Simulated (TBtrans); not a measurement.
# Eigenchannels: N₂ in line between two carbon chains

The transmission of N₂ in line between two carbon chains is taken apart here into eigenchannels, independent ways through the junction (PBE in SIESTA and TBtrans, DZP basis). They are numbered by size at each energy, so that one number can stand for different waves at different energies. Both spins are treated alike.

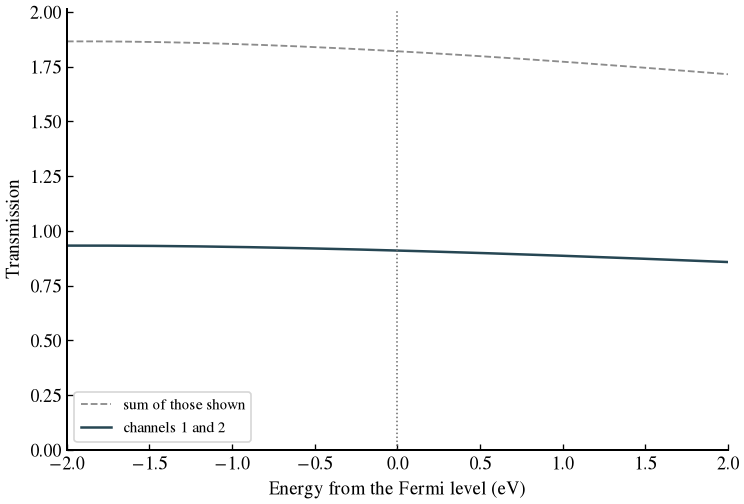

At the Fermi level channel 1, channel 2 and channel 3 pass 0.91, 0.91 and 0.00 of an electron wave for each spin. The leads are straight, evenly spaced chains, which a free chain of such atoms needn't be.

Unless a measurement is named, the values are calculated.

Cost of the run (TBtrans, transmission, PBE, C8N, 18 atoms, k-mesh 1×1×2, basis DZP, transverse mesh 1×1): 7.2 s of wall time on 1 thread of Intel Xeon Platinum 8559C (Emerald Rapids), shared host. The earlier runs whose files it reads are not counted.
